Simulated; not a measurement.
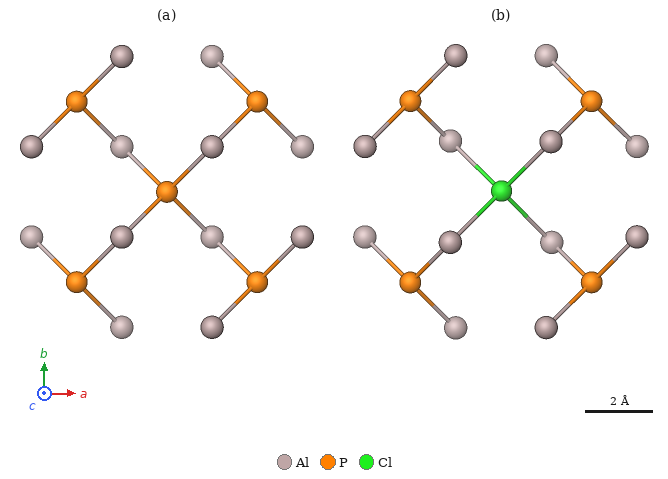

Left: perfect AlP. Right: the same region with one point defect, after relaxing the atoms in a supercell of 64 sites. The picture is a ball-and-stick view of the atoms within 4.6 Å of one point, in a slice 4.2 Å thick across the line of sight, seen along the c axis.

These are results of an electronic-structure code, DFT, PBEsol, PAW, plane waves, not measurements. Set-up: plane-wave cutoff 420 eV; k-point mesh 1 × 1 × 1; mesh shifted by (0.25, 0.25, 0.25); collinear spin. Fermi-Dirac smearing of 0.01 eV. A uniform background neutralises the charged cell. The axes drawn are those of the host's conventional cell.

Q: What kind of defect was made?

A: A phosphorus atom is replaced by chlorine.

The charge state of the cell is +1.

Q: What does the relaxation do around it?

A: In the host the P atom has 4 Al at 2.37 Å; the Cl atom ends with 4 Al at 2.60 to 2.68 Å. Of the host's atoms, an aluminium atom moves furthest from its site, by 0.29 Å. The cell's net moment is 1.00 μB.

Limits of the set-up: the cell is charged, on a uniform background, and energies carry no finite-size correction.

Time and hardware: the PBEsol relaxation behind this (64 atoms in its input) took 4.3 s (wall time) on one NVIDIA GB200 GPU, with 8 threads of Arm Neoverse V2. The machine was shared with other jobs. The program was a development build.
